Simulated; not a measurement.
# H6Si2: molecular dynamics

The plan is to follow the molecule's vibrations and see whether its bonds hold. The start is relaxed first. Runs: 250 steps of 0.25 fs at constant energy (fourth-order Milne integrator), with velocities drawn for 50 K; 250 steps of 0.25 fs under a Langevin thermostat, set from 500 K to 10 K by a schedule. SMILES of the start: [SiH3][SiH3].

Method: RKS B3LYP-D4/cc-pVDZ.

## 1. The starting structure

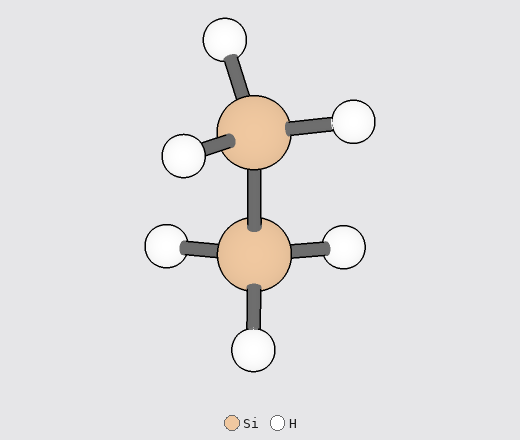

The starting structure, seen from a free direction (silicon light orange, hydrogen white).

Structure file:

```xyz
8

Si    0.0000    0.0000    0.0000
Si    0.0000    0.0000    2.2200
H    -1.3148   -0.4067    2.7074
H     1.0096   -0.9353    2.7074
H     0.3052    1.3420    2.7074
H     1.3768    0.0000   -0.4862
H    -0.6877    1.1914   -0.4862
H    -0.6877   -1.1914   -0.4862
```

## 2. Relaxing the start

File input.yaml:

```yaml
crystal:
  periodic: [false, false, false]
  atoms:
    - { symbol: Si, position_ang: [0.0, 0.0, 0.0] }
    - { symbol: Si, position_ang: [0.0, 0.0, 2.22] }
    - { symbol: H, position_ang: [-1.3148, -0.4067, 2.7074] }
    - { symbol: H, position_ang: [1.0096, -0.9353, 2.7074] }
    - { symbol: H, position_ang: [0.3052, 1.342, 2.7074] }
    - { symbol: H, position_ang: [1.3768, 0.0, -0.4862] }
    - { symbol: H, position_ang: [-0.6877, 1.1914, -0.4862] }
    - { symbol: H, position_ang: [-0.6877, -1.1914, -0.4862] }
basis:
  gaussian: { orbitals: cc-pVDZ }
hamiltonian:
  xc: b3lyp
  dispersion: d4
relax:
  f_tol: 0.02
  max_steps: 40
output:
  orbitals: {}
```

The run is started by

```sh
> dft run input.yaml --threads 1 --pin off --max-ram 2048MiB --backend cpu --events-out ev --progress --plain --runs-dir out
```

Standard output, cut to the lines that bear on the results:

```text
Warning: RAYON_NUM_THREADS=1 ignored (pool sized by the plan → 1); use --threads N
[...]
Functional definition: B3LYP
[...]
730 factors; integrals over basis functions are off by at most 3.3e-4 eV
[...]
mean field -15853.44315884 eV, -582.6032902378 hartree, gradient 4.9e-5 eV, S^2 0.000000; 0 other end points of the search recorded, 0 dependent functions left out
[...]
reference -15853.44342085 eV, -582.6032998663 hartree; 17, 17 occupied and 49, 49 virtual orbitals, 730 factors
relax step   1: F+E_penalty+E_count = -15853.66022022 eV  Δ(F+E_penalty+E_count) = +0.000e0 eV  max|allowed force component| = 9.409e-1 eV/Å  Δτ_max = 0.0000 Å  (19 SCF iters, accepted)
[...]
relax step   7: F+E_penalty+E_count = -15853.87723073 eV  Δ(F+E_penalty+E_count) = -4.696e-4 eV  max|allowed force component| = 2.063e-2 eV/Å  Δτ_max = 0.0390 Å  (19 SCF iters, accepted)
[...]
relax step   8: F+E_penalty+E_count = -15853.87727296 eV  Δ(F+E_penalty+E_count) = -4.223e-5 eV  max|allowed force component| = 1.015e-2 eV/Å  Δτ_max = 0.0093 Å  (19 SCF iters, accepted)
730 factors; integrals over basis functions are off by at most 3.7e-4 eV
mean field -15853.66743610 eV, -582.6115322748 hartree, gradient 1.0e-5 eV, S^2 0.000000; 1 other end points of the search recorded, 0 dependent functions left out
[...]
reference -15853.66770636 eV, -582.6115422068 hartree; 17, 17 occupied and 49, 49 virtual orbitals, 730 factors
Total energy: -15853.87754322 eV, -582.6192535691 hartree
Atom 0 at     0.001503     0.000947    -0.068763 Å, force    -0.010146    -0.007857    -0.000125 eV/Å
Atom 1 at    -0.001159    -0.000969     2.289302 Å, force     0.009903     0.008031     0.003240 eV/Å
Atom 2 at    -1.389588    -0.208458     2.810872 Å, force     0.002954     0.000423    -0.008798 eV/Å
Atom 3 at     0.873981    -1.099656     2.808667 Å, force    -0.001658     0.002886    -0.002481 eV/Å
Atom 4 at     0.513876     1.306719     2.806337 Å, force    -0.001193    -0.003400     0.003635 eV/Å
Atom 5 at     1.389540     0.212439    -0.589765 Å, force    -0.003613    -0.001007     0.007660 eV/Å
Atom 6 at    -0.876801     1.097313    -0.587708 Å, force     0.002310    -0.003314     0.001541 eV/Å
Atom 7 at    -0.509953    -1.308335    -0.585343 Å, force     0.001442     0.004238    -0.004671 eV/Å
Dipole moment:     0.000003    -0.000016    -0.000415 e Å
```

Wall time 8.8 s (1 thread of Intel Xeon 6975P-C (Granite Rapids), shared host); peak memory 0.14 GiB.

Step by step:

| step | energy from step 1 (eV) | largest force component (eV/Å) |
| --- | --- | --- |
| 1 | 0.0000 | 0.9409 |
| 2 | -0.1974 | 0.2151 |
| 3 | -0.2106 | 0.0269 |
| 4 | -0.2147 | 0.0073 |
| 5x | -0.2146 | 0.1093 |
| 6 | -0.2165 | 0.0376 |
| 7 | -0.2170 | 0.0206 |
| 8 | -0.2171 | 0.0101 |

Step 1 is the start. 1 step was tried and not accepted (5; marked x where the table lists them).

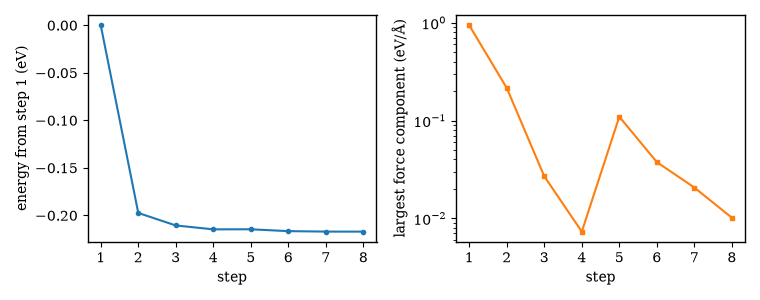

How energy and force went from step to step.

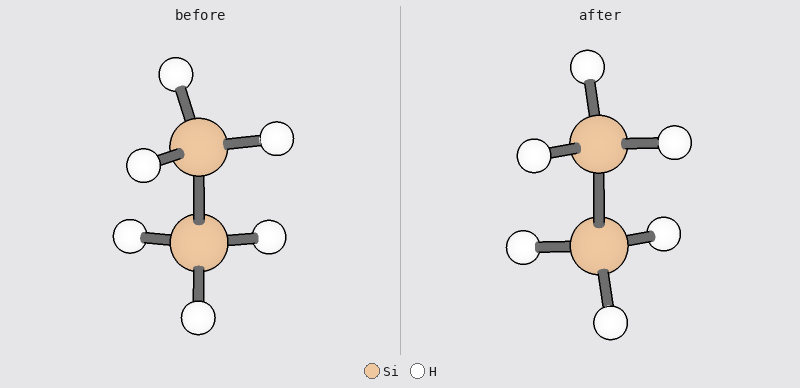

Before and after, at one scale.

After: Bond lengths: Si1–Si2 2.358 Å, Si2–H3 1.498 Å, Si2–H4 1.498 Å, Si2–H5 1.498 Å, Si1–H6 1.498 Å, Si1–H7 1.498 Å, Si1–H8 1.498 Å. Angles: Si1–Si2–H3 110.5°, Si1–Si2–H4 110.3°, Si1–Si2–H5 110.1°, H3–Si2–H4 108.6°, H3–Si2–H5 108.6°, H4–Si2–H5 108.7°, Si2–Si1–H6 110.4°, Si2–Si1–H7 110.3°, Si2–Si1–H8 110.1°, H6–Si1–H7 108.6°, H6–Si1–H8 108.7°, H7–Si1–H8 108.7°.

## 3. Run 1

250 steps of 0.25 fs at constant energy (fourth-order milne integrator), with velocities drawn for 50 K, from the relaxed start.

File input.yaml:

```yaml
crystal:
  periodic: [false, false, false]
  atoms:
    - { symbol: Si, position_ang: [0.001503, 0.000947, -0.068763] }
    - { symbol: Si, position_ang: [-0.001159, -0.000969, 2.289302] }
    - { symbol: H, position_ang: [-1.389588, -0.208458, 2.810872] }
    - { symbol: H, position_ang: [0.873981, -1.099656, 2.808667] }
    - { symbol: H, position_ang: [0.513876, 1.306719, 2.806337] }
    - { symbol: H, position_ang: [1.38954, 0.212439, -0.589765] }
    - { symbol: H, position_ang: [-0.876801, 1.097313, -0.587708] }
    - { symbol: H, position_ang: [-0.509953, -1.308335, -0.585343] }
basis:
  gaussian: { orbitals: cc-pVDZ }
hamiltonian:
  xc: b3lyp
  dispersion: d4
md:
  timestep: 0.25
  n_steps: 250
  ensemble: nve_milne
  temperature: 50.0
  initial_velocities: maxwell_boltzmann
  seed: 658773
```

The run is started by

```sh
> dft run input.yaml --threads 1 --pin off --max-ram 2048MiB --backend cpu --events-out ev --progress --plain --runs-dir out
```

Standard output, cut to the lines that bear on the results:

```text
Warning: RAYON_NUM_THREADS=1 ignored (pool sized by the plan → 1); use --threads N
[...]
Functional definition: B3LYP
[...]
730 factors; integrals over basis functions are off by at most 3.7e-4 eV
[...]
mean field -15853.66743622 eV, -582.6115322792 hartree, gradient 2.2e-5 eV, S^2 0.000000; 0 other end points of the search recorded, 0 dependent functions left out
[...]
reference -15853.66770648 eV, -582.6115422112 hartree; 17, 17 occupied and 49, 49 virtual orbitals, 730 factors
md step     0: t =     0.00 fs  T =    50.0 K  F+E_penalty+E_count = -15853.87727309 eV  E_kin = 0.038778 eV  conserved = -15853.83849509 eV  (18 SCF iters)
[...]
md step    18: t =     4.50 fs  T =    20.0 K  F+E_penalty+E_count = -15853.85396862 eV  E_kin = 0.015474 eV  conserved = -15853.83849504 eV  (16 SCF iters)
[...]
md step    36: t =     9.00 fs  T =    25.3 K  F+E_penalty+E_count = -15853.85813108 eV  E_kin = 0.019636 eV  conserved = -15853.83849500 eV  (16 SCF iters)
[...]
md step    54: t =    13.50 fs  T =    22.6 K  F+E_penalty+E_count = -15853.85602278 eV  E_kin = 0.017527 eV  conserved = -15853.83849532 eV  (16 SCF iters)
[...]
md step    72: t =    18.00 fs  T =    15.9 K  F+E_penalty+E_count = -15853.85081711 eV  E_kin = 0.012322 eV  conserved = -15853.83849543 eV  (16 SCF iters)
md step    73: t =    18.25 fs  T =    14.2 K  F+E_penalty+E_count = -15853.84952573 eV  E_kin = 0.011030 eV  conserved = -15853.83849534 eV  (16 SCF iters)
md step    74: t =    18.50 fs  T =    12.9 K  F+E_penalty+E_count = -15853.84853717 eV  E_kin = 0.010042 eV  conserved = -15853.83849533 eV  (20 SCF iters)
```

## 4. The log goes on: dynamics from the start

Output, continued, cut to the lines that bear on the results:

```text
md step    75: t =    18.75 fs  T =    12.1 K  F+E_penalty+E_count = -15853.84789218 eV  E_kin = 0.009397 eV  conserved = -15853.83849539 eV  (16 SCF iters)
[...]
md step    99: t =    24.75 fs  T =    19.1 K  F+E_penalty+E_count = -15853.85332243 eV  E_kin = 0.014827 eV  conserved = -15853.83849532 eV  (16 SCF iters)
[...]
md step   123: t =    30.75 fs  T =    36.7 K  F+E_penalty+E_count = -15853.86699439 eV  E_kin = 0.028499 eV  conserved = -15853.83849565 eV  (16 SCF iters)
[...]
md step   147: t =    36.75 fs  T =    38.2 K  F+E_penalty+E_count = -15853.86814062 eV  E_kin = 0.029645 eV  conserved = -15853.83849542 eV  (16 SCF iters)
[...]
md step   171: t =    42.75 fs  T =    16.8 K  F+E_penalty+E_count = -15853.85152551 eV  E_kin = 0.013029 eV  conserved = -15853.83849612 eV  (16 SCF iters)
md step   172: t =    43.00 fs  T =    18.5 K  F+E_penalty+E_count = -15853.85287172 eV  E_kin = 0.014376 eV  conserved = -15853.83849600 eV  (16 SCF iters)
```

## 5. The output, continued: dynamics from the start

Output, continued, cut to the lines that bear on the results:

```text
md step   173: t =    43.25 fs  T =    20.6 K  F+E_penalty+E_count = -15853.85445737 eV  E_kin = 0.015961 eV  conserved = -15853.83849600 eV  (16 SCF iters)
[...]
md step   192: t =    48.00 fs  T =    20.4 K  F+E_penalty+E_count = -15853.85435096 eV  E_kin = 0.015855 eV  conserved = -15853.83849629 eV  (16 SCF iters)
[...]
md step   211: t =    52.75 fs  T =    40.0 K  F+E_penalty+E_count = -15853.86952973 eV  E_kin = 0.031033 eV  conserved = -15853.83849630 eV  (17 SCF iters)
[...]
md step   230: t =    57.50 fs  T =    12.2 K  F+E_penalty+E_count = -15853.84793292 eV  E_kin = 0.009436 eV  conserved = -15853.83849645 eV  (15 SCF iters)
[...]
md step   249: t =    62.25 fs  T =    20.3 K  F+E_penalty+E_count = -15853.85424850 eV  E_kin = 0.015752 eV  conserved = -15853.83849667 eV  (16 SCF iters)
[...]
md step   250: t =    62.50 fs  T =    17.8 K  F+E_penalty+E_count = -15853.85231503 eV  E_kin = 0.013819 eV  conserved = -15853.83849644 eV  (20 SCF iters)
Total energy: -15853.85258541 eV, -582.6183363866 hartree
Atom 0 at     0.000235     0.003279    -0.087303 Å, force    -0.235446    -0.398799     0.438581 eV/Å
Atom 1 at     0.001672    -0.004218     2.306517 Å, force    -0.255543    -0.100855    -0.243533 eV/Å
Atom 2 at    -1.427283    -0.166464     2.785208 Å, force     0.306396     0.019704    -0.038556 eV/Å
Atom 3 at     0.854783    -1.092108     2.899312 Å, force    -0.097594     0.056496    -0.111215 eV/Å
Atom 4 at     0.528785     1.308534     2.782678 Å, force    -0.000068     0.081322     0.064108 eV/Å
Atom 5 at     1.373842     0.208494    -0.597417 Å, force     0.268007     0.153703    -0.126421 eV/Å
Atom 6 at    -0.908099     1.101568    -0.553612 Å, force     0.051070    -0.068822    -0.053454 eV/Å
Atom 7 at    -0.464529    -1.334455    -0.616199 Å, force    -0.036822     0.257251     0.070490 eV/Å
Dipole moment:     0.006376     0.004477    -0.013529 e Å
```

It took 3.9 min on 1 thread of Intel Xeon 6975P-C (Granite Rapids), shared host; peak memory 0.14 GiB.

## 6. What the atoms did

The trajectory, every 10 steps (energies from step 0):

| time (fs) | T (K) | potential energy change (meV/atom) | total energy change (meV/atom) |
| --- | --- | --- | --- |
| 0.0 | 50 | 0.0 | 0.00 |
| 2.5 | 29 | 2.0 | 0.00 |
| 5.0 | 22 | 2.7 | 0.00 |
| 7.5 | 35 | 1.5 | 0.00 |
| 10.0 | 15 | 3.4 | 0.00 |
| 12.5 | 12 | 3.7 | 0.00 |
| 15.0 | 34 | 1.5 | 0.00 |
| 17.5 | 20 | 2.9 | 0.00 |
| 20.0 | 15 | 3.4 | 0.00 |
| 22.5 | 33 | 1.7 | 0.00 |
| 25.0 | 17 | 3.2 | 0.00 |
| 27.5 | 11 | 3.8 | 0.00 |
| 30.0 | 35 | 1.4 | 0.00 |
| 32.5 | 27 | 2.3 | 0.00 |
| 35.0 | 22 | 2.7 | 0.00 |
| 37.5 | 43 | 0.7 | 0.00 |
| 40.0 | 28 | 2.1 | 0.00 |
| 42.5 | 15 | 3.3 | 0.00 |
| 45.0 | 35 | 1.5 | 0.00 |
| 47.5 | 25 | 2.4 | 0.00 |
| 50.0 | 17 | 3.2 | 0.00 |
| 52.5 | 39 | 1.1 | 0.00 |
| 55.0 | 29 | 2.1 | 0.00 |
| 57.5 | 12 | 3.7 | 0.00 |
| 60.0 | 28 | 2.1 | 0.00 |
| 62.5 | 18 | 3.1 | 0.00 |

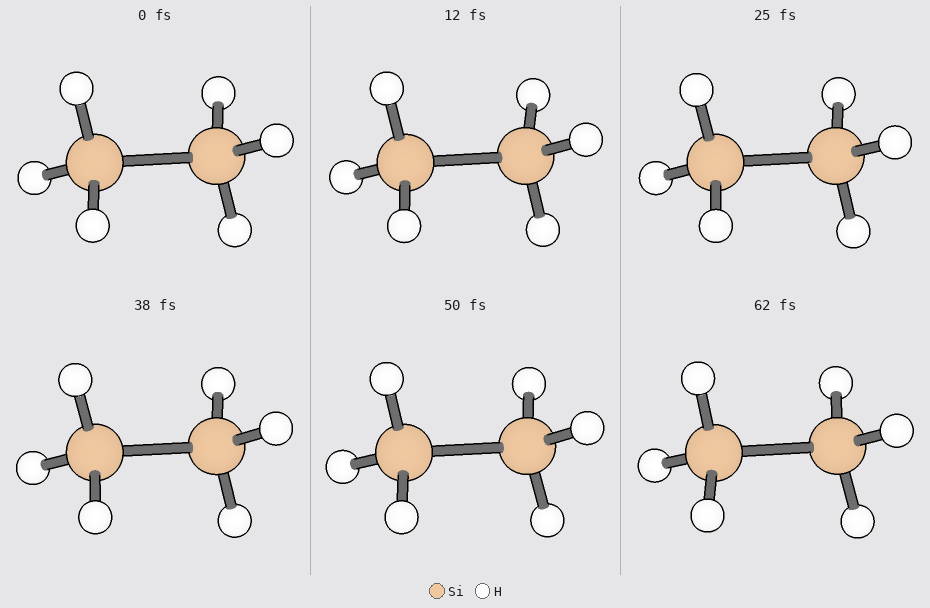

Six frames of the run, seen from a chosen angle. Sticks join atoms within a bonding distance in each frame.

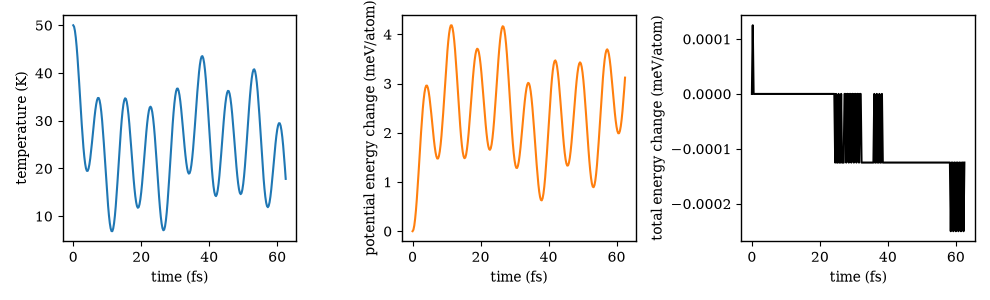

Traces against time; each panel has its own scale.

## 7. Frames from the trajectory

Extended XYZ, with forces in eV/Å:

```xyz
8
time_fs=7.8 T=34 dE=0.0122
Si    0.000    0.003   -0.056    0.032    0.026   -0.400
Si    0.001   -0.002    2.279   -0.127    0.113    0.199
H    -1.389   -0.200    2.801   -0.001   -0.024   -0.005
H     0.863   -1.114    2.790    0.033    0.020   -0.001
H     0.503    1.310    2.796    0.051   -0.035    0.023
H     1.392    0.234   -0.571   -0.034   -0.099    0.034
H    -0.861    1.069   -0.661   -0.035    0.045    0.150
H    -0.521   -1.306   -0.564    0.082   -0.046    0.000
8
time_fs=15.5 T=35 dE=0.0120
Si   -0.002    0.004   -0.051    0.011   -0.141   -0.422
Si    0.001   -0.002    2.273   -0.152    0.042    0.318
H    -1.393   -0.204    2.793    0.064   -0.004    0.004
H     0.868   -1.118    2.770   -0.005    0.031   -0.005
H     0.519    1.299    2.800    0.029    0.004    0.035
H     1.395    0.211   -0.543    0.049   -0.013   -0.034
H    -0.864    1.065   -0.660   -0.030    0.038    0.102
H    -0.492   -1.326   -0.544    0.035    0.044    0.003
8
time_fs=23.5 T=31 dE=0.0151
Si   -0.002    0.004   -0.054    0.320   -0.051   -0.185
Si   -0.002    0.000    2.273    0.113    0.076    0.242
H    -1.383   -0.212    2.794   -0.090    0.003    0.075
H     0.875   -1.113    2.751    0.007   -0.056    0.035
H     0.548    1.284    2.820   -0.060   -0.014   -0.016
H     1.416    0.180   -0.532   -0.177    0.088   -0.011
H    -0.882    1.081   -0.604    0.014   -0.010   -0.059
H    -0.453   -1.337   -0.530   -0.128   -0.036   -0.082
8
time_fs=31.2 T=35 dE=0.0113
Si    0.001    0.002   -0.061   -0.155   -0.147   -0.006
Si   -0.003    0.003    2.279   -0.039   -0.219    0.253
H    -1.391   -0.215    2.824    0.149    0.044   -0.065
H     0.876   -1.123    2.746   -0.064    0.046    0.018
H     0.550    1.274    2.837   -0.020    0.075   -0.009
H     1.395    0.200   -0.544    0.120    0.087   -0.101
H    -0.892    1.089   -0.575    0.033   -0.044   -0.090
H    -0.470   -1.341   -0.551   -0.025    0.158    0.001
8
time_fs=39.0 T=39 dE=0.0087
Si    0.003   -0.002   -0.069    0.118    0.302   -0.041
Si   -0.003    0.002    2.289    0.185    0.024   -0.009
H    -1.371   -0.202    2.838   -0.176   -0.017    0.003
H     0.857   -1.125    2.759    0.056   -0.027    0.067
H     0.537    1.289    2.842   -0.004   -0.047   -0.065
H     1.394    0.259   -0.595   -0.185   -0.117    0.090
H    -0.888    1.080   -0.593   -0.021    0.027   -0.002
H    -0.510   -1.302   -0.585    0.027   -0.147   -0.043
8
time_fs=47.0 T=29 dE=0.0160
Si    0.005   -0.002   -0.077   -0.492   -0.029    0.002
Si   -0.002    0.001    2.300   -0.191   -0.226   -0.075
H    -1.402   -0.191    2.837    0.229    0.028   -0.133
H     0.856   -1.127    2.804   -0.048    0.111   -0.012
H     0.526    1.296    2.820    0.053    0.055    0.019
H     1.357    0.268   -0.622    0.285   -0.056   -0.032
H    -0.891    1.079   -0.610    0.002   -0.004    0.099
H    -0.525   -1.303   -0.628    0.161    0.122    0.133
8
time_fs=54.8 T=31 dE=0.0145
Si    0.001    0.001   -0.084    0.385    0.147    0.204
Si   -0.001   -0.003    2.307    0.228    0.218   -0.445
H    -1.389   -0.175    2.796   -0.237   -0.030    0.110
H     0.850   -1.098    2.852    0.059   -0.091    0.021
H     0.535    1.312    2.798   -0.047   -0.080   -0.005
H     1.394    0.234   -0.634   -0.270   -0.012    0.158
H    -0.898    1.086   -0.583   -0.017    0.039   -0.006
H    -0.480   -1.297   -0.625   -0.099   -0.191   -0.036
8
time_fs=62.5 T=18 dE=0.0250
Si    0.000    0.003   -0.087   -0.235   -0.399    0.439
Si    0.002   -0.004    2.307   -0.256   -0.101   -0.243
H    -1.427   -0.167    2.785    0.306    0.020   -0.039
H     0.855   -1.092    2.899   -0.098    0.057   -0.111
H     0.529    1.308    2.783    0.000    0.081    0.064
H     1.374    0.208   -0.597    0.268    0.154   -0.126
H    -0.908    1.102   -0.554    0.051   -0.069   -0.053
H    -0.465   -1.335   -0.616   -0.037    0.257    0.070
```

On run 1: The temperature starts at 50 K and averages 26 K in the second half, where it ranges from 12 to 44 K; a mean near half the start is what vibrations about a minimum give, since they share energy equally between motion and strain. The total energy strays from its start by at most 0.00 meV/atom, under 0.1 % of the mean kinetic energy, so a step of 0.25 fs is short enough over this time. The bonding pattern survives the run.

## 8. Run 2

250 steps of 0.25 fs under a Langevin thermostat, set from 500 K to 10 K by a schedule, starting from the last frame of an earlier run, with new velocities.

File input.yaml:

```yaml
crystal:
  periodic: [false, false, false]
  atoms:
    - { symbol: Si, position_ang: [0.000235, 0.003279, -0.087303] }
    - { symbol: Si, position_ang: [0.001672, -0.004218, 2.306517] }
    - { symbol: H, position_ang: [-1.427283, -0.166464, 2.785208] }
    - { symbol: H, position_ang: [0.854783, -1.092108, 2.899312] }
    - { symbol: H, position_ang: [0.528785, 1.308534, 2.782678] }
    - { symbol: H, position_ang: [1.373842, 0.208494, -0.597417] }
    - { symbol: H, position_ang: [-0.908099, 1.101568, -0.553612] }
    - { symbol: H, position_ang: [-0.464529, -1.334455, -0.616199] }
basis:
  gaussian: { orbitals: cc-pVDZ }
hamiltonian:
  xc: b3lyp
  dispersion: d4
md:
  timestep: 0.25
  n_steps: 250
  ensemble: nvt_langevin
  temperature: 500.0
  initial_velocities: maxwell_boltzmann
  seed: 160142
  friction: 0.05
  temperature_schedule:
    - { n_steps: 62, end_temperature: 500.0 }
    - { n_steps: 188, end_temperature: 10.0 }
```

The run is started by

```sh
> dft run input.yaml --threads 1 --pin off --max-ram 2048MiB --backend cpu --events-out ev --progress --plain --runs-dir out
```

Standard output, cut to the lines that bear on the results:

```text
Warning: RAYON_NUM_THREADS=1 ignored (pool sized by the plan → 1); use --threads N
[...]
Functional definition: B3LYP
[...]
730 factors; integrals over basis functions are off by at most 4.1e-4 eV
[...]
mean field -15853.64352769 eV, -582.6106536571 hartree, gradient 4.0e-5 eV, S^2 0.000000; 0 other end points of the search recorded, 0 dependent functions left out
[...]
reference -15853.64379777 eV, -582.6106635824 hartree; 17, 17 occupied and 49, 49 virtual orbitals, 730 factors
md step     0: t =     0.00 fs  T =   437.5 K (target 500.0 K)  F+E_penalty+E_count = -15853.85231337 eV  E_kin = 0.452410 eV  (19 SCF iters)
[...]
md step    18: t =     4.50 fs  T =   184.5 K (target 500.0 K)  F+E_penalty+E_count = -15853.46494697 eV  E_kin = 0.190739 eV  (17 SCF iters)
[...]
md step    36: t =     9.00 fs  T =   521.9 K (target 500.0 K)  F+E_penalty+E_count = -15853.75758377 eV  E_kin = 0.539736 eV  (21 SCF iters)
[...]
md step    54: t =    13.50 fs  T =   387.6 K (target 500.0 K)  F+E_penalty+E_count = -15853.57771023 eV  E_kin = 0.400849 eV  (21 SCF iters)
[...]
md step    71: t =    17.75 fs  T =   409.8 K (target 477.8 K)  F+E_penalty+E_count = -15853.42752279 eV  E_kin = 0.423790 eV  (19 SCF iters)
md step    72: t =    18.00 fs  T =   365.0 K (target 475.2 K)  F+E_penalty+E_count = -15853.39176763 eV  E_kin = 0.377445 eV  (19 SCF iters)
```

## 9. The log goes on: dynamics from the last frame of an earlier run

The log, continued, cut to the lines that bear on the results:

```text
md step    73: t =    18.25 fs  T =   357.5 K (target 472.6 K)  F+E_penalty+E_count = -15853.35885467 eV  E_kin = 0.369632 eV  (19 SCF iters)
[...]
md step    97: t =    24.25 fs  T =   596.5 K (target 410.1 K)  F+E_penalty+E_count = -15853.67214744 eV  E_kin = 0.616859 eV  (21 SCF iters)
[...]
md step   121: t =    30.25 fs  T =   746.9 K (target 347.5 K)  F+E_penalty+E_count = -15853.65441891 eV  E_kin = 0.772334 eV  (21 SCF iters)
[...]
md step   145: t =    36.25 fs  T =   494.8 K (target 285.0 K)  F+E_penalty+E_count = -15853.44846366 eV  E_kin = 0.511630 eV  (19 SCF iters)
[...]
md step   169: t =    42.25 fs  T =   462.6 K (target 222.4 K)  F+E_penalty+E_count = -15853.53049061 eV  E_kin = 0.478410 eV  (21 SCF iters)
md step   170: t =    42.50 fs  T =   460.3 K (target 219.8 K)  F+E_penalty+E_count = -15853.53315938 eV  E_kin = 0.476037 eV  (21 SCF iters)
md step   171: t =    42.75 fs  T =   461.4 K (target 217.2 K)  F+E_penalty+E_count = -15853.53512477 eV  E_kin = 0.477139 eV  (21 SCF iters)
```

(Continued in part 2 of 2.)
